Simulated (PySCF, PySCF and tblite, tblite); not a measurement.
**C₆H₉NOS: telling isomers apart by computed NMR**

Aim: see whether computed shieldings tell isomers of C₆H₉NOS apart.

Computed with tblite 0.8.0 (tight binding) and PySCF 2.14.0 (DFT, with response routines of our own); each step states its level. Atoms count from 0 throughout.

### 1 The molecule as given

18 atoms, charge 0, multiplicity 1; geometry from: MMFF94s geometry. This is the first candidate.

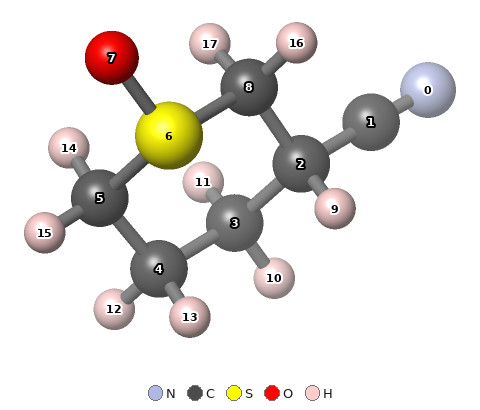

The starting geometry (nitrogen light blue, carbon dark grey, sulfur yellow, oxygen red, hydrogen pink), atoms numbered.

### 2 GFN2-xTB relaxation, isomer A, conformer 1

Job settings and geometry (Å):

```
{"job": {"xc": "GFN2-xTB", "basis": "xTB", "kind": "relax"}, "charge": 0, "multiplicity": 1}
N      3.670500    -0.417200    -0.595200
C      2.570900    -0.348800    -0.202000
C      1.203800    -0.278600     0.318100
C      0.265100    -1.116400    -0.578000
C     -1.192900    -1.088700    -0.098600
C     -1.761000     0.324700    -0.078500
S     -0.877800     1.341200     1.149200
O     -1.325000     2.760400     0.976500
C      0.756300     1.181200     0.358700
H      1.174800    -0.690600     1.336100
H      0.606100    -2.168500    -0.573100
H      0.317600    -0.784700    -1.610100
H     -1.799300    -1.696400    -0.778400
H     -1.266500    -1.549000     0.883700
H     -1.682000     0.817900    -1.052900
H     -2.813700     0.306800     0.226000
H      1.449900     1.792600     0.951200
H      0.694400     1.620400    -0.644300
```

Started as:

```
$ OMP_NUM_THREADS=1 python ens_run.py task.json out
```

The driver reads the study from task.json and runs its stages one after another.

Standard output:

```text
step      E/eV     max force
  0    -751.54994    3.320
  1    -751.38875   10.256
  2    -751.65463    1.221
  3    -751.66993    0.699
  4    -751.67908    0.290
  5    -751.68552    0.320
  6    -751.68845    0.224
  7    -751.69051    0.120
  8    -751.69159    0.103
  9    -751.69246    0.078
 10    -751.69314    0.095
 11    -751.69371    0.074
 12    -751.69414    0.070
 13    -751.69454    0.067
 14    -751.69497    0.058
 15    -751.69536    0.061
 16    -751.69564    0.036
 17    -751.69564    0.036
 18    -751.69574    0.071
 19    -751.69598    0.051
 20    -751.69607    0.034
 21    -751.69621    0.053
 22    -751.69634    0.046
 23    -751.69646    0.027
 24    -751.69655    0.026
 25    -751.69663    0.035
 26    -751.69672    0.033
 27    -751.69682    0.022
 28    -751.69692    0.026
 29    -751.69704    0.034
 30    -751.69715    0.040
 31    -751.69724    0.028
 32    -751.69732    0.016
 33    -751.69738    0.017
 34    -751.69741    0.012
 35    -751.69743    0.011
 36    -751.69744    0.008
 37    -751.69745    0.009
 38    -751.69746    0.009
 39    -751.69747    0.008
 40    -751.69748    0.008
 41    -751.69749    0.008
 42    -751.69751    0.009
 43    -751.69752    0.009
 44    -751.69753    0.007
 45    -751.69754    0.006
 46    -751.69754    0.005
 47    -751.69755    0.005
 48    -751.69755    0.005
 49    -751.69756    0.006
 50    -751.69756    0.005
 51    -751.69756    0.004
 52    -751.69757    0.004
 53    -751.69757    0.006
 54    -751.69757    0.006
 55    -751.69758    0.005
 56    -751.69758    0.005
 57    -751.69759    0.006
 58    -751.69759    0.006
 59    -751.69760    0.004
 60    -751.69760    0.002
```

Relaxing gained 0.148 eV and moved the atoms by 0.04 Å on average (rms).

GFN2-xTB relaxation, isomer A, conformer 2:

Job settings and geometry (Å):

```
{"job": {"xc": "GFN2-xTB", "basis": "xTB", "kind": "relax"}, "charge": 0, "multiplicity": 1}
N      2.546100     0.437400    -1.962000
C      1.913700     0.410000    -0.990100
C      1.229200     0.327000     0.320500
C      0.579500    -1.038300     0.532600
C     -0.694800    -1.283700    -0.261000
C     -1.771400    -0.250600     0.034500
S     -1.260900     1.419700    -0.468400
O     -0.866900     1.375500    -1.905400
C      0.257100     1.485700     0.535300
H      2.000200     0.433800     1.084900
H      0.335900    -1.153300     1.605500
H      1.298000    -1.842600     0.310200
H     -0.465800    -1.290100    -1.329800
H     -1.078300    -2.278800    -0.027700
H     -2.686800    -0.479700    -0.508500
H     -2.010500    -0.228500     1.117100
H     -0.065600     1.520200     1.585700
H      0.732500     2.442900     0.314800
```

Standard output:

```text
step      E/eV     max force
  0    -751.45138    2.318
  1    -751.45447    5.806
  2    -751.53109    1.580
  3    -751.56010    0.799
  4    -751.57165    0.283
  5    -751.57864    0.366
  6    -751.58501    0.262
  7    -751.58819    0.168
  8    -751.59059    0.137
  9    -751.59345    0.209
 10    -751.59681    0.265
 11    -751.60032    0.242
 12    -751.60366    0.162
 13    -751.60722    0.161
 14    -751.61145    0.212
 15    -751.61572    0.257
 16    -751.61900    0.217
 17    -751.62125    0.123
 18    -751.62271    0.083
 19    -751.62373    0.081
 20    -751.62447    0.073
 21    -751.62502    0.049
 22    -751.62553    0.055
 23    -751.62602    0.051
 24    -751.62640    0.044
 25    -751.62667    0.048
 26    -751.62690    0.042
 27    -751.62717    0.041
 28    -751.62743    0.038
 29    -751.62743    0.038
 30    -751.62754    0.044
 31    -751.62760    0.166
 32    -751.62775    0.052
 33    -751.62782    0.035
 34    -751.62792    0.016
 35    -751.62800    0.022
 36    -751.62806    0.022
 37    -751.62814    0.019
 38    -751.62823    0.021
 39    -751.62831    0.023
 40    -751.62839    0.023
 41    -751.62847    0.026
 42    -751.62858    0.025
 43    -751.62869    0.023
 44    -751.62879    0.023
 45    -751.62887    0.022
 46    -751.62894    0.022
 47    -751.62900    0.021
 48    -751.62905    0.018
 49    -751.62909    0.016
 50    -751.62914    0.015
 51    -751.62918    0.017
 52    -751.62922    0.015
 53    -751.62925    0.014
 54    -751.62930    0.015
 55    -751.62935    0.015
 56    -751.62939    0.013
 57    -751.62942    0.011
 58    -751.62944    0.009
 59    -751.62945    0.007
 60    -751.62946    0.005
 61    -751.62946    0.004
 62    -751.62946    0.005
 63    -751.62947    0.005
 64    -751.62947    0.006
 65    -751.62948    0.005
 66    -751.62948    0.004
```

Gain 0.178 eV; displacement 0.11 Å root mean square.

### 3 Shieldings, isomer A, conformer 1: PBE0/pcSseg-1 in acetonitrile

Job settings and geometry (Å):

```
{"job": {"xc": "PBE0", "basis": "pcSseg-1", "solvent": "acetonitrile", "kind": "nmr", "pop": true}, "charge": 0, "multiplicity": 1}
N      3.615623    -0.441659    -0.562226
C      2.545843    -0.377082    -0.165847
C      1.182766    -0.279877     0.309575
C      0.261798    -1.109292    -0.596949
C     -1.179564    -1.091965    -0.094546
C     -1.758974     0.309639    -0.084041
S     -0.884125     1.343575     1.181824
O     -1.315440     2.718350     0.949133
C      0.768594     1.186665     0.346140
H      1.153133    -0.685355     1.329247
H      0.624990    -2.138648    -0.631504
H      0.302769    -0.708811    -1.613053
H     -1.786196    -1.733120    -0.738483
H     -1.222033    -1.504018     0.916888
H     -1.663813     0.810500    -1.046462
H     -2.809057     0.304336     0.206245
H      1.467522     1.783581     0.932921
H      0.687405     1.619500    -0.650516
```

Standard output:

```text
coarse grid: 15872 points
cycle   1  E = -761.3324677008  dE =  1.536e+00  |g| = 9.143e-01  |ddm| = 4.093e+00
cycle   2  E = -760.8532446444  dE =  4.792e-01  |g| = 1.786e+00  |ddm| = 3.271e+00
cycle   3  E = -761.4858578487  dE = -6.326e-01  |g| = 1.854e-01  |ddm| = 2.567e+00
cycle   4  E = -761.4928382074  dE = -6.980e-03  |g| = 7.977e-02  |ddm| = 2.444e-01
cycle   5  E = -761.4943678192  dE = -1.530e-03  |g| = 1.452e-02  |ddm| = 8.524e-02
cycle   6  E = -761.4944026635  dE = -3.484e-05  |g| = 7.636e-03  |ddm| = 1.774e-02
cycle   7  E = -761.4944133494  dE = -1.069e-05  |g| = 2.277e-03  |ddm| = 6.692e-03
cycle   8  E = -761.4944144729  dE = -1.123e-06  |g| = 3.086e-04  |ddm| = 2.037e-03
final grid: 149544 points
cycle   9  E = -761.5615514062  dE = -5.519e-05  |g| = 1.172e-02  |ddm| = 4.431e-02
cycle  10  E = -761.5615084998  dE =  4.291e-05  |g| = 1.841e-02  |ddm| = 3.158e-02
cycle  11  E = -761.5615826393  dE = -7.414e-05  |g| = 2.652e-03  |ddm| = 2.109e-02
cycle  12  E = -761.5615839623  dE = -1.323e-06  |g| = 4.225e-04  |ddm| = 2.617e-03
cycle  13  E = -761.5615839893  dE = -2.696e-08  |g| = 2.298e-04  |ddm| = 4.657e-04
cycle  14  E = -761.5615839990  dE = -9.700e-09  |g| = 9.711e-05  |ddm| = 2.071e-04
cycle  15  E = -761.5615840009  dE = -1.919e-09  |g| = 1.392e-05  |ddm| = 8.341e-05
cycle  16  E = -761.5615840010  dE = -4.070e-11  |g| = 2.423e-06  |ddm| = 1.781e-05
converged SCF energy = -761.5615840010

GIAO shielding tensors (ppm)
atom      isotropic    diamagn.    paramagn.     s11        s22        s33       span
  0 N       -9.142     342.345    -351.488   -165.126   -155.203    292.902    458.028
  1 C       56.927     258.750    -201.823    -65.911    -58.720    295.413    361.324
  2 C      161.665     248.658     -86.993    147.196    160.004    177.794     30.598
  3 C      153.410     247.225     -93.815    145.989    154.618    159.622     13.633
  4 C      161.952     247.496     -85.544    152.351    157.838    175.667     23.316
  5 C      124.325     252.724    -128.399     90.890    123.077    159.007     68.117
  6 S      176.089    1051.481    -875.392      8.915     57.215    462.137    453.223
  7 O      289.187     395.746    -106.558    108.335    313.098    446.130    337.795
  8 C      125.510     252.144    -126.634     94.900    121.513    160.115     65.215
  9 H       29.015      28.413       0.602     25.200     28.325     33.519      8.319
 10 H       29.593      29.685      -0.092     24.608     28.469     35.702     11.094
 11 H       29.977      30.804      -0.827     26.589     28.621     34.721      8.132
 12 H       29.484      28.498       0.987     23.691     27.413     37.348     13.657
 13 H       30.058      29.456       0.603     26.390     28.194     35.591      9.201
 14 H       28.873      30.886      -2.013     26.431     27.520     32.669      6.238
 15 H       28.191      29.188      -0.997     24.710     26.837     33.026      8.316
 16 H       28.106      29.840      -1.734     24.545     27.747     32.025      7.479
 17 H       28.853      31.148      -2.295     26.948     27.804     31.808      4.860
```

Wall time 32 s (1 thread of INTEL XEON PLATINUM 8581C at 2.10GHz, shared host); peak memory 1.1 GiB.

Key values: HOMO -6.92 eV, LUMO 0.36 eV; dipole 5.55 D.

### 4 Shieldings, isomer A, conformer 2: PBE0/pcSseg-1 in acetonitrile

Job settings and geometry (Å):

```
{"job": {"xc": "PBE0", "basis": "pcSseg-1", "solvent": "acetonitrile", "kind": "nmr", "pop": false}, "charge": 0, "multiplicity": 1}
N      2.298592     0.350529    -2.017121
C      1.782862     0.365174    -0.998223
C      1.223732     0.327265     0.339707
C      0.570418    -1.039655     0.594949
C     -0.654806    -1.255439    -0.287966
C     -1.754679    -0.266289     0.035721
S     -1.243454     1.431423    -0.513145
O     -0.759141     1.272815    -1.879021
C      0.261455     1.484944     0.580983
H      2.076891     0.443644     1.025337
H      0.284924    -1.103076     1.648972
H      1.304613    -1.823653     0.397354
H     -0.376882    -1.124303    -1.338057
H     -1.022069    -2.276316    -0.160509
H     -2.665441    -0.493814    -0.516330
H     -1.979409    -0.210681     1.099150
H     -0.103221     1.485701     1.607163
H      0.746856     2.438049     0.369377
```

Standard output:

```text
coarse grid: 15872 points
cycle   1  E = -761.3332541674  dE =  1.548e+00  |g| = 9.102e-01  |ddm| = 4.049e+00
cycle   2  E = -760.8804648806  dE =  4.528e-01  |g| = 1.749e+00  |ddm| = 2.735e+00
cycle   3  E = -761.4863692119  dE = -6.059e-01  |g| = 1.763e-01  |ddm| = 2.121e+00
cycle   4  E = -761.4925329227  dE = -6.164e-03  |g| = 7.767e-02  |ddm| = 2.154e-01
cycle   5  E = -761.4939836540  dE = -1.451e-03  |g| = 1.341e-02  |ddm| = 8.073e-02
cycle   6  E = -761.4940126549  dE = -2.900e-05  |g| = 7.184e-03  |ddm| = 1.643e-02
cycle   7  E = -761.4940222240  dE = -9.569e-06  |g| = 2.088e-03  |ddm| = 5.970e-03
final grid: 149544 points
cycle   8  E = -761.5612430483  dE = -4.830e-05  |g| = 1.319e-02  |ddm| = 4.009e-02
cycle   9  E = -761.5611813357  dE =  6.171e-05  |g| = 2.182e-02  |ddm| = 3.217e-02
cycle  10  E = -761.5612804317  dE = -9.910e-05  |g| = 2.565e-03  |ddm| = 2.058e-02
cycle  11  E = -761.5612817509  dE = -1.319e-06  |g| = 4.556e-04  |ddm| = 2.202e-03
cycle  12  E = -761.5612817823  dE = -3.145e-08  |g| = 2.807e-04  |ddm| = 5.841e-04
cycle  13  E = -761.5612817972  dE = -1.488e-08  |g| = 8.109e-05  |ddm| = 2.355e-04
cycle  14  E = -761.5612817986  dE = -1.358e-09  |g| = 1.265e-05  |ddm| = 7.061e-05
cycle  15  E = -761.5612817986  dE = -3.729e-11  |g| = 2.535e-06  |ddm| = 1.513e-05
converged SCF energy = -761.5612817986

GIAO shielding tensors (ppm)
atom      isotropic    diamagn.    paramagn.     s11        s22        s33       span
  0 N      -13.382     343.122    -356.504   -166.322   -160.671    286.848    453.170
  1 C       55.877     260.243    -204.366    -65.177    -60.648    293.455    358.632
  2 C      164.219     248.570     -84.351    150.584    169.885    172.189     21.605
  3 C      154.556     246.711     -92.155    150.177    152.396    161.096     10.919
  4 C      172.256     248.776     -76.520    159.437    166.915    190.415     30.978
  5 C      132.352     253.775    -121.423    109.422    130.281    157.352     47.931
  6 S      210.797    1051.740    -840.943     24.180    118.380    489.831    465.651
  7 O      312.626     402.471     -89.845    110.739    326.435    500.703    389.964
  8 C      134.797     252.111    -117.314    113.562    134.751    156.076     42.514
  9 H       28.167      28.091       0.076     24.030     25.154     35.318     11.288
 10 H       29.685      30.437      -0.752     25.815     27.474     35.765      9.949
 11 H       29.494      29.994      -0.500     24.978     27.354     36.149     11.170
 12 H       28.634      31.601      -2.967     26.045     27.682     32.175      6.130
 13 H       29.734      29.507       0.227     23.873     27.275     38.054     14.181
 14 H       28.592      29.574      -0.982     24.234     26.736     34.805     10.571
 15 H       29.218      30.622      -1.404     25.918     27.410     34.325      8.407
 16 H       29.298      30.185      -0.887     26.056     27.148     34.689      8.632
 17 H       28.524      29.129      -0.605     24.514     27.067     33.991      9.477
```

Run time: 33 s. Hardware: 1 thread of INTEL XEON PLATINUM 8581C at 2.10GHz, shared host; peak memory 1.1 GiB.

Key values: HOMO -6.82 eV, LUMO 0.71 eV; dipole 9.61 D.

### 5 Averages, isomer A: properties at PBE0/pcSseg-1 in acetonitrile

Job settings and geometry (Å):

```
{"job": {"study": "conf", "smiles": "N#C[C@@H]1CCC[S@](=O)C1", "search": {"seed": 5596, "n_embed": 60, "ff_keep": 14, "window": 2.5, "nmax": 4, "temps": [250, 298.15, 350], "t_ref": 298.15, "order": 0.001}, "level": {"nmr": {"xc": "PBE0", "basis": "pcSseg-1", "solvent": "acetonitrile"}}, "kind": "conf"}, "charge": 0, "multiplicity": 1}
N      2.298592     0.350529    -2.017121
C      1.782862     0.365174    -0.998223
C      1.223732     0.327265     0.339707
C      0.570418    -1.039655     0.594949
C     -0.654806    -1.255439    -0.287966
C     -1.754679    -0.266289     0.035721
S     -1.243454     1.431423    -0.513145
O     -0.759141     1.272815    -1.879021
C      0.261455     1.484944     0.580983
H      2.076891     0.443644     1.025337
H      0.284924    -1.103076     1.648972
H      1.304613    -1.823653     0.397354
H     -0.376882    -1.124303    -1.338057
H     -1.022069    -2.276316    -0.160509
H     -2.665441    -0.493814    -0.516330
H     -1.979409    -0.210681     1.099150
H     -0.103221     1.485701     1.607163
H      0.746856     2.438049     0.369377
```

Standard output:

```text
conformer  sym    E(xTB)   E(DFT)   G(298.15 K)  weight  dipole/D
    1     C1      0.000    0.591    0.264   0.3904    5.550
    2     C1      1.571    0.000    0.000   0.6096    9.607

mean shielding (ppm) by class
class atoms           250 K   298.15 K      350 K
  0 N  0            -11.918    -11.727     -11.57
  1 C  1             56.239     56.287     56.326
  2 C  2            163.337    163.222    163.127
  3 C  3             154.16    154.109    154.066
  4 C  4            168.698    168.233    167.852
  5 C  5             129.58    129.218    128.921
  6 S  6            198.813    197.248    195.963
  7 O  7            304.533    303.476    302.608
  8 C  8             131.59    131.171    130.827
  9 H  9              28.46     28.498      28.53
 10 H  10            29.653     29.649     29.646
 11 H  11             29.66     29.682       29.7
 12 H  12            28.928     28.966     28.998
 13 H  13            29.846     29.861     29.873
 14 H  14            28.689     28.702     28.712
 15 H  15            28.863     28.817     28.779
 16 H  16            28.886     28.832     28.788
 17 H  17            28.638     28.653     28.665
```

The search (ETKDG and KDG, MMFF94s, GFN2-xTB) embedded 60 structures, kept 7 distinct ones after the force field and 6 after xTB; 2 were carried on (window 2.5 kcal/mol at the search's own energies). Energies: PBE0/pcSseg-1 in acetonitrile with D3(BJ).

The conformers at 298 K:

```csv
no.,group,mirror pair,ΔE xTB,ΔE DFT,ΔG,weight (%),μ (D),"A, B, C (GHz)"
1,C1,no,0.00,0.59,0.26,39.0,5.55,"2.55, 0.97, 0.75"
2,C1,no,1.57,0.00,0.00,61.0,9.61,"1.95, 1.43, 1.16"
```

Energies in kcal/mol. ΔG holds xTB vibrations and rotation, symmetry numbers and mirror pairs.

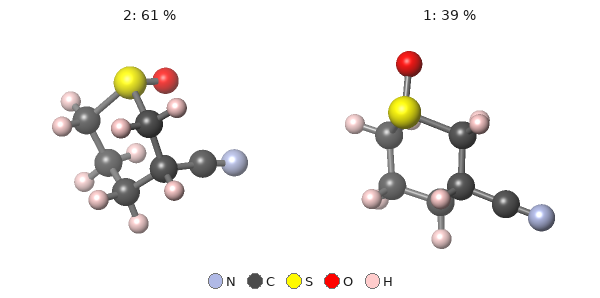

The conformers with their weights.

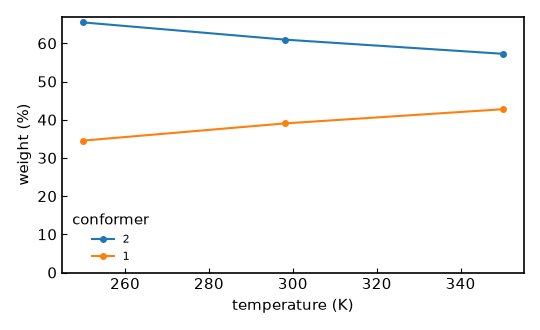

Weights against temperature.

How the weights hang on the way they are made:

```csv
scheme,2,1,mean μ (D)
DFT free energy,61,39,8.02
"DFT energy, symmetry counted",73,27,8.51
DFT energy alone,73,27,8.51
"xTB energy, symmetry counted",7,93,5.82
xTB free energy,4,96,5.71
lowest conformer only,100,0,9.61
equal weights,50,50,7.58
conformers found from three starts alone,0,100,5.55
```

Shifts against references run at the same level (¹⁵N NH3 270.6, ¹H TMS 31.69, ¹³C TMS 187.9, ¹⁷O H2O 344.2 ppm of shielding), by class of atoms, at 298 K:

```csv
atoms,environment,no. 2,no. 1,average
C1,nitrile carbon,132.0,130.9,131.6
C5,sp3 CH2 bonded to S,55.5,63.5,58.6
C8,sp3 CH2 bonded to S,53.1,62.4,56.7
C3,sp3 CH2 in a ring,33.3,34.5,33.8
C2,sp3 CH α to a nitrile,23.6,26.2,24.6
C4,sp3 CH2 in a ring,15.6,25.9,19.6
H9,hydrogen on an sp3 CH α to a nitrile,3.52,2.68,3.19
H17,hydrogen on an sp3 CH2 bonded to S,3.17,2.84,3.04
H14,hydrogen on an sp3 CH2 bonded to S,3.10,2.82,2.99
H15,hydrogen on an sp3 CH2 bonded to S,2.47,3.50,2.87
H16,hydrogen on an sp3 CH2 bonded to S,2.39,3.58,2.86
H12,hydrogen on an sp3 CH2 in a ring,3.06,2.21,2.72
H10,hydrogen on an sp3 CH2 in a ring,2.01,2.10,2.04
H11,hydrogen on an sp3 CH2 in a ring,2.20,1.71,2.01
H13,hydrogen on an sp3 CH2 in a ring,1.96,1.63,1.83
N0,nitrile nitrogen,283.9,279.7,282.3
S6,sulfoxide sulfur,211 (σ),176 (σ),197 (σ)
O7,S=O oxygen,31.5,55.0,40.7
```

Effective distances for nuclear Overhauser effects, ⟨r⁻⁶⟩^(−1/6) as a mean over all pairs of two classes, so longer than the nearest pair where a class holds remote atoms (Å): H10···H11 1.77; H12···H13 1.77; H14···H15 1.78; H16···H17 1.78; H9···H10 2.47; H9···H16 2.50; H11···H12 2.50; H10···H13 2.51.

(Continued in part 2 of 4.)

Hardware used for the timed runs behind this: one thread of Intel Xeon Platinum 8581C. The machines were shared with other jobs.
